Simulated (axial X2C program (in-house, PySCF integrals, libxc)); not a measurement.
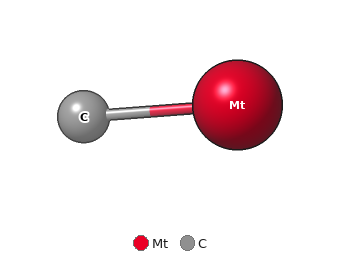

Figure 1. The molecule at the reference distance of 1.722 Å.

**Run report: MtC, relativistic diatomic calculation**

- system: MtC, single determinant with M_S = 1/2 and |Λ| = 0 (not the lowest found).
- method: PBE0, spin-free X2C-1e, Mt dyall-cv3z, C dyall-v3z (cores contracted) (axial X2C program (in-house, PySCF integrals, libxc))

## The input
```
{"zs": [109, 6], "q": 0, "bas": ["dyall-cv3z", "dyall-v3z"], "levels": ["PBE0", "HF", "BP86"], "cc": true, "r0": 1.92, "thr": -2.0, "nmax": 90, "npts": 10, "nst": 2, "ntry": 6}
```

The line is the task of a batch: nuclear charges, charge, bases, the levels to run, a first guess of the distance and further settings. This report covers PBE0 without spin-orbit coupling. The log is that of the reference distance 1.722 Å, started from orbitals converged before.

Hardware: 1 thread of Arm Neoverse V1, 24 GiB of memory available, shared host.

Launched within a batch (the task file carries these settings):
```bash
python <driver script> task.json out
```

## Log
```
spin-free X2C-1e  PBE0
basis functions 263  fitting functions 1197  grid points 5074
iter        total energy     max residual
   1     -43725.203066350     4.59e-05
   2     -43725.203066265     1.23e-04
   3     -43725.203066378     1.32e-05
   4     -43725.203066382     1.23e-05
   5     -43725.203066388     5.55e-06
   6     -43725.203066390     1.94e-06
   7     -43725.203066390     9.02e-07
converged
one-electron -59293.90378988  Coulomb 16051.25724074  exact exchange -167.47755395  xc functional -516.05567407  nuclear repulsion 200.97671077
```

## The points of the curve

| R (Å) | E (hartree) | dipole (D; origin at the first atom, positive when the second is positive) | highest filled (eV) | lowest empty (eV) |
| --- | --- | --- | --- | --- |
| 1.619 | −43725.192862 | −3.08 | −6.29 | −5.48 |
| 1.670 | −43725.201047 | −3.12 | −6.32 | −5.50 |
| 1.722 | −43725.203066 | −3.06 | −6.32 | −5.48 |
| 1.782 | −43725.199324 | −2.93 | −6.31 | −5.43 |
| 1.843 | −43725.190507 | −2.77 | −6.28 | −5.37 |
| 1.920 | −43725.173739 | −2.56 | −6.22 | −5.28 |

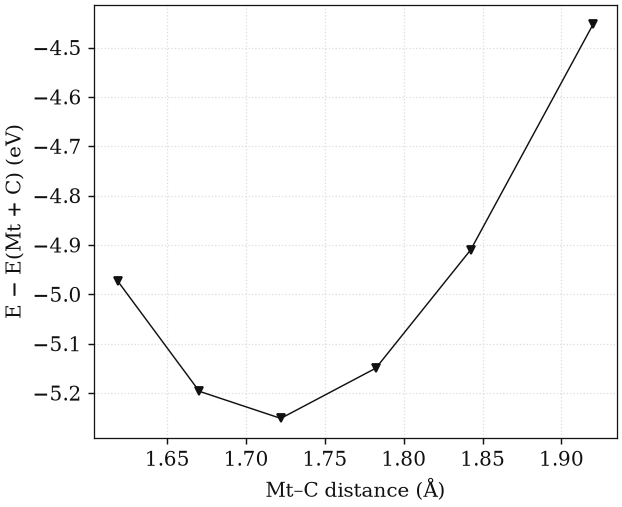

Figure 2. Energy at 6 bond lengths, for one set of occupations held fixed; the line joins the points. A polynomial of degree 4 through 6 points gives rₑ = 1.716 Å, ωₑ = 1100 cm⁻¹, ωₑxₑ = 2.9 cm⁻¹ and Bₑ = 0.4979 cm⁻¹. The minimum lies 5.25 eV below Mt + C, each computed as one determinant at the same level.

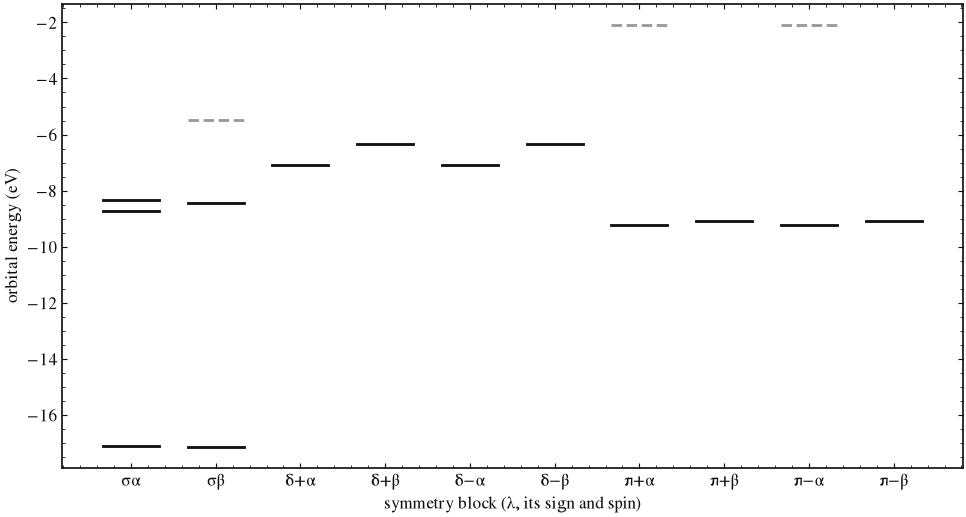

Figure 3. Orbital energies near the frontier at 1.72 Å, filled (solid) and empty (dashed); a label such as π−α means λ = −1 and α spin. The highest filled orbital (δ−β; 99 % Mt d) lies at −6.32 eV, the lowest empty one (σβ; 55 % Mt s, 29 % Mt d) at −5.48 eV.

## Key numbers

```
                    quantity                 value
                     outcome             converged
              bond length rₑ               1.716 Å
                          ωₑ             1100 cm⁻¹
       energy at the minimum  −43725.20311 hartree
   depth below the fragments               5.25 eV
largest ⟨S²⟩ along the curve                  0.77
                   wall time                 7.6 s
```

## Remarks

Caveats: 6 of the 10 points asked for were kept.
